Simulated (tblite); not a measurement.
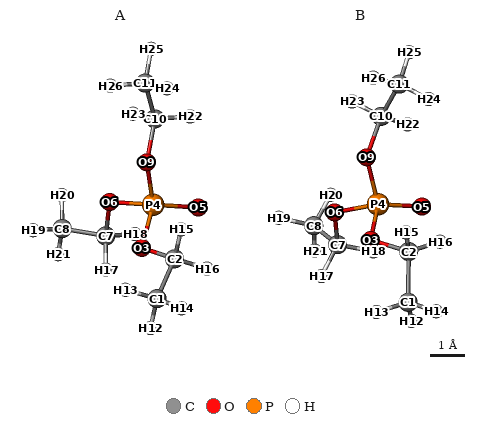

Two geometries of C₆H₁₅O₄P, drawn at one scale. One is the start of a relaxation, the other its converged end. The picture is a ball-and-stick view, seen from a free direction.

These are results of tblite 0.8.0, GFN2-xTB geometry optimisation, gas phase, not measurements. 

Q: Which one is relaxed?

A: Structure B is the relaxed one. After 117 geometry steps the energy has fallen by 0.184 eV. The largest moves after the best rigid fit, 0.87 Å, are those of H16, H18 and H22. Largest moves by element: H 0.87 Å, O 0.62 Å, P 0.50 Å, C 0.43 Å. Near-neighbour distances that change, for instance: P4–O5 1.508 → 1.467 Å, O3–P4 1.613 → 1.591 Å, C2–H16 1.116 → 1.094 Å, O9–C10 1.414 → 1.424 Å. Among the angles between lasting bonds that change: O3–C2–H15 110.6° → 108.2°, H24–C11–H26 106.4° → 108.7°, C2–O3–P4 116.3° → 118.5°. Groups turn about C2–O3 by about 45°, O9–C10 by about 45°, O6–C7 by about 45°.

Run time: the GFN2-xTB geometry optimisation behind this (26 atoms in its input) needed 0.96 s on one thread of Arm Neoverse V2, with a peak memory of 0.18 GiB. The host was shared, so the time is rough.
